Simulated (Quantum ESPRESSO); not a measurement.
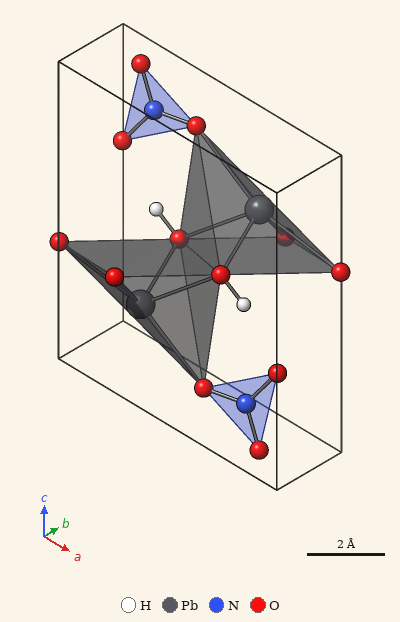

Figure 1. The input geometry (polyhedral view of the cell of the calculation, seen slightly off an axis; polyhedra are completed across the faces of the cell). An atom can appear more than once, as a periodic image.

# Relaxation of cell and atoms, with input and output: PbHNO4 (part 1 of 2)

System: PbHNO4 (14 atoms in the cell).
Method: Kohn-Sham DFT of a periodic cell, PBE with D3(BJ), SSSP 1.3 efficiency PBE, no spin polarisation (Quantum ESPRESSO 7.5).

The structure was built on a prototype by a generator; it need not be a known phase.

## Input
```
&CONTROL
  calculation = 'vc-relax'
  prefix = 'pwscf'
  outdir = './tmp'
  pseudo_dir = './pseudo'
  tprnfor = .true.
  tstress = .true.
  disk_io = 'low'
  nstep = 40
  forc_conv_thr = 0.0004
  etot_conv_thr = 1d-05
/
&SYSTEM
  ibrav = 0
  nat = 14
  ntyp = 4
  ecutwfc = 60
  ecutrho = 480
  nbnd = 57
  occupations = 'smearing'
  smearing = 'fd'
  degauss = 0.00367493
  vdw_corr = 'grimme-d3'
  dftd3_version = 4
  nosym = .true.
/
&ELECTRONS
  conv_thr = 2.8d-09
  electron_maxstep = 120
  mixing_beta = 0.5
/
&IONS
  ion_dynamics = 'bfgs'
/
&CELL
  cell_dynamics = 'bfgs'
  press = 0
  press_conv_thr = 0.3
/
ATOMIC_SPECIES
H      1.0080 H.pbe-rrkjus_psl.1.0.0.UPF
Pb   207.2000 Pb.pbe-dn-kjpaw_psl.0.2.2.UPF
N     14.0070 N.pbe-n-radius_5.UPF
O     15.9990 O.pbe-n-kjpaw_psl.0.1.UPF
CELL_PARAMETERS angstrom
   6.8587700000    0.0000000000    0.0000000000
   0.0000000000    4.2286500000    0.0000000000
  -3.3910100000    0.0000000000    7.2745900000
ATOMIC_POSITIONS crystal
H      0.2254900000    0.7500000000    0.5073000000
H      0.7745100000    0.2500000000    0.4927000000
Pb     0.3022900000    0.2500000000    0.2849400000
Pb     0.6977100000    0.7500000000    0.7150600000
N      0.2148400000    0.7500000000    0.8356700000
N      0.7851600000    0.2500000000    0.1643300000
O      0.3307800000    0.7500000000    0.4533800000
O      0.4090900000    0.7500000000    0.8690100000
O      0.1550800000    0.7500000000    0.9653700000
O      0.0708300000    0.7500000000    0.6695500000
O      0.6692200000    0.2500000000    0.5466100000
O      0.5909100000    0.2500000000    0.1309900000
O      0.8449200000    0.2500000000    0.0346300000
O      0.9291700000    0.2500000000    0.3304500000
K_POINTS automatic
4 4 3 0 0 0
```

Machine: 4 threads of Arm Neoverse V2, 24 GiB of memory available, shared host.

Launch command:
```bash
OMP_NUM_THREADS=1 mpirun -n 4 pw.x -nk 2 -in pw.in > pw.out
```

## Output
```
This program is part of the open-source Quantum ESPRESSO suite
     for quantum simulation of materials; please cite
         "P. Giannozzi et al., J. Phys.:Condens. Matter 21 395502 (2009);
         "P. Giannozzi et al., J. Phys.:Condens. Matter 29 465901 (2017);
         "P. Giannozzi et al., J. Chem. Phys. 152 154105 (2020);
          URL
     in publications or presentations arising from this work. More details at

     file Pb.pbe-dn-kjpaw_psl.0.2.2.UPF: wavefunction(s)  6S renormalized
     file O.pbe-n-kjpaw_psl.0.1.UPF: wavefunction(s)  2P renormalized

     K-points division:     npool     =       2
     Subspace diagonalization in iterative solution of the eigenvalue problem:
     a serial algorithm will be used

     --------------------
     sticks:   dense  smooth     PW     G-vecs:    dense   smooth      PW
     Min        1974     986    274               126360    44700    6675
     Max        1975     987    275               126363    44701    6680
     Sum        3949    1973    549               252723    89401   13355

     Using Slab Decomposition

     bravais-lattice index     =            0
     lattice parameter (alat)  =      12.9612  a.u.
     unit-cell volume          =    1423.8135 (a.u.)^3
     number of atoms/cell      =           14
     number of atomic types    =            4
     number of electrons       =        88.00
     number of Kohn-Sham states=           57
     kinetic-energy cutoff     =      60.0000  Ry
     charge density cutoff     =     480.0000  Ry
     scf convergence threshold =      2.8E-09
     mixing beta               =       0.5000
     number of iterations used =            8  plain     mixing
     energy convergence thresh.=      1.0E-05
     force convergence thresh. =      4.0E-04
     press convergence thresh. =      3.0E-01
     Exchange-correlation= SLA  PW   PBX  PBC
                           (   1   4   3   4   0   0   0)
     nstep                     =           40

     celldm(1)=  12.961197  celldm(2)=   0.000000  celldm(3)=   0.000000
     celldm(4)=   0.000000  celldm(5)=   0.000000  celldm(6)=   0.000000

     crystal axes: (cart. coord. in units of alat)
               a(1) = (   1.000000   0.000000   0.000000 )
               a(2) = (   0.000000   0.616532   0.000000 )
               a(3) = (  -0.494405   0.000000   1.060626 )

     reciprocal axes: (cart. coord. in units 2 pi/alat)
               b(1) = (  1.000000 -0.000000  0.466144 )
               b(2) = (  0.000000  1.621976 -0.000000 )
               b(3) = (  0.000000  0.000000  0.942839 )

     PseudoPot. # 1 for H  read from file:
     H.pbe-rrkjus_psl.1.0.0.UPF
     Pseudo is Ultrasoft, Zval =  1.0
     Generated using "atomic" code by A. Dal Corso  v.5.1
     Using radial grid of  929 points,  2 beta functions with:
                l(1) =   0
                l(2) =   0
     Q(r) pseudized with 0 coefficients

     PseudoPot. # 2 for Pb read from file:
     Pb.pbe-dn-kjpaw_psl.0.2.2.UPF
     Pseudo is Projector augmented-wave + core cor, Zval = 14.0
     Generated using "atomic" code by A. Dal Corso  v.5.0.99 svn rev. 10869
     Shape of augmentation charge: PSQ
     Using radial grid of 1281 points,  6 beta functions with:
                l(1) =   0
                l(2) =   0
                l(3) =   1
                l(4) =   1
                l(5) =   2
                l(6) =   2
     Q(r) pseudized with 0 coefficients

     PseudoPot. # 3 for N  read from file:
     N.pbe-n-radius_5.UPF
     Pseudo is Ultrasoft + core correction, Zval =  5.0
     Generated using "atomic" code by A. Dal Corso  v.5.1
     Using radial grid of 1085 points,  4 beta functions with:
                l(1) =   0
                l(2) =   0
                l(3) =   1
                l(4) =   1
     Q(r) pseudized with 0 coefficients

     PseudoPot. # 4 for O  read from file:
     O.pbe-n-kjpaw_psl.0.1.UPF
     Pseudo is Projector augmented-wave + core cor, Zval =  6.0
     Generated using "atomic" code by A. Dal Corso  v.5.0.99 svn rev. 10869
     Shape of augmentation charge: BESSEL
     Using radial grid of 1095 points,  4 beta functions with:
                l(1) =   0
                l(2) =   0
                l(3) =   1
                l(4) =   1
     Q(r) pseudized with 0 coefficients

     atomic species   valence    mass     pseudopotential
     H                 1.00     1.00800     H ( 1.00)
     Pb               14.00   207.20000     Pb( 1.00)
     N                 5.00    14.00700     N ( 1.00)
     O                 6.00    15.99900     O ( 1.00)

     No symmetry found

   Cartesian axes

     site n.     atom                  positions (alat units)
         1        H      tau(   1) = (  -0.0253216   0.4623989   0.5380556  )
         2        H      tau(   2) = (   0.5309167   0.1541330   0.5225704  )
         3        Pb     tau(   3) = (   0.1614142   0.1541330   0.3022148  )
         4        Pb     tau(   4) = (   0.3441808   0.4623989   0.7584112  )
         5        N      tau(   5) = (  -0.1983194   0.4623989   0.8863334  )
         6        N      tau(   6) = (   0.7039144   0.1541330   0.1742927  )
         7        O      tau(   7) = (   0.1066267   0.4623989   0.4808666  )
         8        O      tau(   8) = (  -0.0205529   0.4623989   0.9216946  )
         9        O      tau(   9) = (  -0.3222037   0.4623989   1.0238966  )
        10        O      tau(  10) = (  -0.2601988   0.4623989   0.7101422  )
        11        O      tau(  11) = (   0.3989733   0.1541330   0.5797488  )
        12        O      tau(  12) = (   0.5261479   0.1541330   0.1389314  )
        13        O      tau(  13) = (   0.8277988   0.1541330   0.0367295  )
        14        O      tau(  14) = (   0.7657939   0.1541330   0.3504839  )

     --------------------------------------------
     DFT-D3 Dispersion Correction (3-body terms):
     --------------------------------------------
       Reference C6 values for interpolation:

         atom   Coordination number   C6
         H          0.912             6.05
         H          0.000            15.18
         N          0.000            50.54
         N          0.994            44.25
         N          2.014            39.35
         N          2.990            31.16
         O          0.000            31.01
         O          0.993            25.63
         O          1.989            20.74
         Pb         0.000          1477.63
         Pb         0.938          1266.00
         Pb         1.936          1088.91
         Pb         2.908          1048.37
         Pb         3.910           910.57

       Values used:

         atom   Coordination number  R0_AB[au]  C6      C8
         H          1.036            2.062      6.15     74.36
         H          1.036            2.062      6.15     74.36
         Pb         3.197            4.041   1026.26 162473.85
         Pb         3.197            4.041   1026.29 162478.06
         N          3.079            2.478     31.25    689.33
         N          3.079            2.478     31.25    689.33
         O          2.922            2.345     20.74    418.58
         O          1.335            2.345     24.47    493.87
         O          1.286            2.345     24.79    500.31
         O          1.342            2.345     24.42    492.89
         O          2.922            2.345     20.74    418.58
         O          1.335            2.345     24.47    493.87
         O          1.286            2.345     24.79    500.31
         O          1.342            2.345     24.42    492.89

         Molecular C6 ( Ry / a.u.^6 ) =     13751.25

     number of k points=    26  Fermi-Dirac smearing, width (Ry)=  0.0037
                       cart. coord. in units 2pi/alat
        k(    1) = (   0.0000000   0.0000000   0.0000000), wk =   0.0416667
        k(    2) = (   0.0000000   0.0000000   0.3142798), wk =   0.0833333
        k(    3) = (   0.0000000   0.4054941   0.0000000), wk =   0.0833333
        k(    4) = (   0.0000000   0.4054941   0.3142798), wk =   0.0833333
        k(    5) = (   0.0000000   0.4054941  -0.3142798), wk =   0.0833333
        k(    6) = (   0.0000000  -0.8109881   0.0000000), wk =   0.0416667
        k(    7) = (   0.0000000  -0.8109881   0.3142798), wk =   0.0833333
        k(    8) = (   0.2500000   0.0000000   0.1165361), wk =   0.0833333
        k(    9) = (   0.2500000   0.0000000   0.4308159), wk =   0.0833333
        k(   10) = (   0.2500000   0.0000000  -0.1977437), wk =   0.0833333
        k(   11) = (   0.2500000   0.4054941   0.1165361), wk =   0.0833333
        k(   12) = (   0.2500000   0.4054941   0.4308159), wk =   0.0833333
        k(   13) = (   0.2500000   0.4054941  -0.1977437), wk =   0.0833333
        k(   14) = (   0.2500000  -0.8109881   0.1165361), wk =   0.0833333
        k(   15) = (   0.2500000  -0.8109881   0.4308159), wk =   0.0833333
        k(   16) = (   0.2500000  -0.8109881  -0.1977437), wk =   0.0833333
        k(   17) = (   0.2500000  -0.4054941   0.1165361), wk =   0.0833333
        k(   18) = (   0.2500000  -0.4054941   0.4308159), wk =   0.0833333
        k(   19) = (   0.2500000  -0.4054941  -0.1977437), wk =   0.0833333
        k(   20) = (  -0.5000000   0.0000000  -0.2330722), wk =   0.0416667
        k(   21) = (  -0.5000000   0.0000000   0.0812076), wk =   0.0833333
        k(   22) = (  -0.5000000   0.4054941  -0.2330722), wk =   0.0833333
        k(   23) = (  -0.5000000   0.4054941   0.0812076), wk =   0.0833333
        k(   24) = (  -0.5000000   0.4054941  -0.5473520), wk =   0.0833333
        k(   25) = (  -0.5000000  -0.8109881  -0.2330722), wk =   0.0416667
        k(   26) = (  -0.5000000  -0.8109881   0.0812076), wk =   0.0833333

     Dense  grid:   252723 G-vectors     FFT dimensions: (  96,  60, 108)

     Smooth grid:    89401 G-vectors     FFT dimensions: (  64,  40,  75)

     Initial potential from superposition of free atoms

     starting charge      87.9952, renormalised to      88.0000
     Starting wfcs are   60 randomized atomic wfcs
     Checking if some PAW data can be deallocated...

     Self-consistent Calculation

     iteration #  1     ecut=    60.00 Ry     beta= 0.50
     Davidson diagonalization with overlap
     ethr =  1.00E-02,  avg # of iterations =  7.3

     total energy              =   -2115.90914150 Ry
     estimated scf accuracy    <       2.61108979 Ry

     iteration #  2     ecut=    60.00 Ry     beta= 0.50
     Davidson diagonalization with overlap
     ethr =  2.97E-03,  avg # of iterations =  4.4

     total energy              =   -2116.59005299 Ry
     estimated scf accuracy    <       1.47213478 Ry

     iteration #  3     ecut=    60.00 Ry     beta= 0.50
     Davidson diagonalization with overlap
     ethr =  1.67E-03,  avg # of iterations =  2.0

     total energy              =   -2116.86076877 Ry
     estimated scf accuracy    <       0.12468908 Ry

     iteration #  4     ecut=    60.00 Ry     beta= 0.50
     Davidson diagonalization with overlap
     ethr =  1.42E-04,  avg # of iterations =  9.1

     total energy              =   -2116.90201718 Ry
     estimated scf accuracy    <       0.03122245 Ry

     iteration #  5     ecut=    60.00 Ry     beta= 0.50
     Davidson diagonalization with overlap
     ethr =  3.55E-05,  avg # of iterations =  7.2

     total energy              =   -2116.90902958 Ry
     estimated scf accuracy    <       0.00475771 Ry

     iteration #  6     ecut=    60.00 Ry     beta= 0.50
     Davidson diagonalization with overlap
     ethr =  5.41E-06,  avg # of iterations =  7.1

     total energy              =   -2116.91065811 Ry
     estimated scf accuracy    <       0.00309792 Ry

     iteration #  7     ecut=    60.00 Ry     beta= 0.50
     Davidson diagonalization with overlap
     ethr =  3.52E-06,  avg # of iterations =  2.2

     total energy              =   -2116.91118447 Ry
     estimated scf accuracy    <       0.00010232 Ry

     iteration #  8     ecut=    60.00 Ry     beta= 0.50
     Davidson diagonalization with overlap
     ethr =  1.16E-07,  avg # of iterations =  6.0

     total energy              =   -2116.91128642 Ry
     estimated scf accuracy    <       0.00007287 Ry

     iteration #  9     ecut=    60.00 Ry     beta= 0.50
     Davidson diagonalization with overlap
     ethr =  8.28E-08,  avg # of iterations =  2.0

     total energy              =   -2116.91129345 Ry
     estimated scf accuracy    <       0.00001086 Ry

     iteration # 10     ecut=    60.00 Ry     beta= 0.50
     Davidson diagonalization with overlap
     ethr =  1.23E-08,  avg # of iterations =  4.6

     total energy              =   -2116.91129676 Ry
     estimated scf accuracy    <       0.00000531 Ry

[... 194 further cycles ...]
     iteration #  8     ecut=    60.00 Ry     beta= 0.50
     Davidson diagonalization with overlap
     ethr =  2.57E-07,  avg # of iterations =  3.9

     total energy              =   -2116.91246286 Ry
     estimated scf accuracy    <       0.00007837 Ry

     iteration #  9     ecut=    60.00 Ry     beta= 0.50
     Davidson diagonalization with overlap
     ethr =  8.91E-08,  avg # of iterations =  4.1

     total energy              =   -2116.91249016 Ry
     estimated scf accuracy    <       0.00002222 Ry

     iteration # 10     ecut=    60.00 Ry     beta= 0.50
     Davidson diagonalization with overlap
     ethr =  2.53E-08,  avg # of iterations =  3.3

     total energy              =   -2116.91249792 Ry
     estimated scf accuracy    <       0.00000057 Ry

     iteration # 11     ecut=    60.00 Ry     beta= 0.50
     Davidson diagonalization with overlap
     ethr =  6.50E-10,  avg # of iterations =  7.2

     total energy              =   -2116.91250124 Ry
     estimated scf accuracy    <       0.00000010 Ry

     iteration # 12     ecut=    60.00 Ry     beta= 0.50
     Davidson diagonalization with overlap
     ethr =  1.12E-10,  avg # of iterations =  4.7

     total energy              =   -2116.91250281 Ry
     estimated scf accuracy    <       0.00000002 Ry

     iteration # 13     ecut=    60.00 Ry     beta= 0.50
     Davidson diagonalization with overlap
     ethr =  1.92E-11,  avg # of iterations =  4.9

     total energy              =   -2116.91250299 Ry
     estimated scf accuracy    <          8.9E-09 Ry

     iteration # 14     ecut=    60.00 Ry     beta= 0.50
     Davidson diagonalization with overlap
     ethr =  1.01E-11,  avg # of iterations =  2.0

     total energy              =   -2116.91250283 Ry
     estimated scf accuracy    <          8.5E-10 Ry

     iteration # 15     ecut=    60.00 Ry     beta= 0.50
     Davidson diagonalization with overlap
     ethr =  9.63E-13,  avg # of iterations =  5.2

     total energy              =   -2116.91250274 Ry
     estimated scf accuracy    <          1.0E-10 Ry

     iteration # 16     ecut=    60.00 Ry     beta= 0.50
     Davidson diagonalization with overlap
     ethr =  1.14E-13,  avg # of iterations =  5.5

     total energy              =   -2116.91250274 Ry
     estimated scf accuracy    <          4.3E-11 Ry

     iteration # 17     ecut=    60.00 Ry     beta= 0.50
     Davidson diagonalization with overlap
     ethr =  1.00E-13,  avg # of iterations =  2.1

     End of self-consistent calculation

          k = 0.0000 0.0000 0.0000 ( 10839 PWs)   bands (ev):

   -22.6011 -22.5548 -17.3056 -17.1917 -16.9231 -16.8643 -14.8422 -14.6669
   -12.1480 -12.1264 -12.1234 -12.1185 -12.1061 -12.1044 -12.0962 -12.0916
   -12.0439 -11.8586  -6.8586  -6.2488  -4.6536  -4.6370  -4.6237  -4.4576
    -4.3262  -4.0665  -3.3769  -2.8987  -1.4140  -0.4879   0.0561   0.6421
     0.7405   0.7546   1.1163   1.1934   1.2911   1.3708   1.5988   1.6961
     1.7684   2.6485   2.6599   3.0533   6.2151   6.9296   7.2485   7.3440
     8.7544   9.0699   9.3721   9.4460  10.1912  10.3429  12.0284  12.8009
    12.8559

          k =-0.0003 0.0000 0.3203 ( 10837 PWs)   bands (ev):

   -22.5979 -22.5580 -17.2992 -17.1972 -16.9106 -16.8807 -14.8378 -14.6650
   -12.1479 -12.1260 -12.1231 -12.1196 -12.1072 -12.1021 -12.0948 -12.0901
   -12.0462 -11.8619  -6.8434  -6.3335  -4.8054  -4.6372  -4.4743  -4.3807
    -4.2750  -4.1099  -3.2229  -2.9215  -1.4891  -0.7268   0.1310   0.5053
     0.5904   0.8681   1.0742   1.3014   1.4810   1.6014   1.6206   1.6436
     1.6545   2.6391   2.7384   2.9224   6.2730   6.8266   7.2739   7.2994
     8.2977   8.8685   9.6670  10.1557  10.2473  10.7689  11.6981  12.2439
    13.0887

          k = 0.0000 0.4129 0.0000 ( 10829 PWs)   bands (ev):

   -22.5911 -22.5584 -17.2861 -17.2055 -16.9121 -16.8703 -14.8102 -14.6877
   -12.1372 -12.1354 -12.1251 -12.1100 -12.1077 -12.0906 -12.0752 -12.0743
   -11.9981 -11.8499  -6.7754  -6.3471  -4.7403  -4.6056  -4.5119  -4.4821
    -4.2764  -4.1109  -3.3894  -2.9337  -1.9011  -1.0434   0.0493   0.5750
     0.8012   0.8377   0.9487   1.2082   1.2720   1.3766   1.6149   1.7633
     2.1584   2.6403   2.6936   2.9213   6.1972   6.7168   7.7330   7.8158
     8.4475   8.8296   9.2548   9.3903  10.5717  10.9536  12.0276  12.6155
    13.2799

          k =-0.0003 0.4129 0.3203 ( 10814 PWs)   bands (ev):

   -22.5889 -22.5606 -17.2817 -17.2095 -16.9029 -16.8816 -14.8085 -14.6870
   -12.1408 -12.1334 -12.1250 -12.1092 -12.1086 -12.0923 -12.0738 -12.0725
   -11.9958 -11.8498  -6.7640  -6.3974  -4.8351  -4.6146  -4.5495  -4.3178
    -4.2554  -4.1351  -3.2605  -2.9923  -1.8737  -1.1256   0.1555   0.4549
     0.7914   0.8593   0.9705   1.1884   1.2582   1.3207   1.6242   1.7368
     2.2788   2.6326   2.7318   2.8375   6.1156   6.6484   7.9551   7.9800
     8.3395   8.5864   9.2849   9.4409  10.8032  11.4620  11.7496  12.5748
    12.9969
```

The PBE+D3(BJ) cell relaxation behind this (14 atoms in its input) took 35 min of wall time on 4 MPI ranks of Arm Neoverse V2. The machine was shared, so the time is rough.
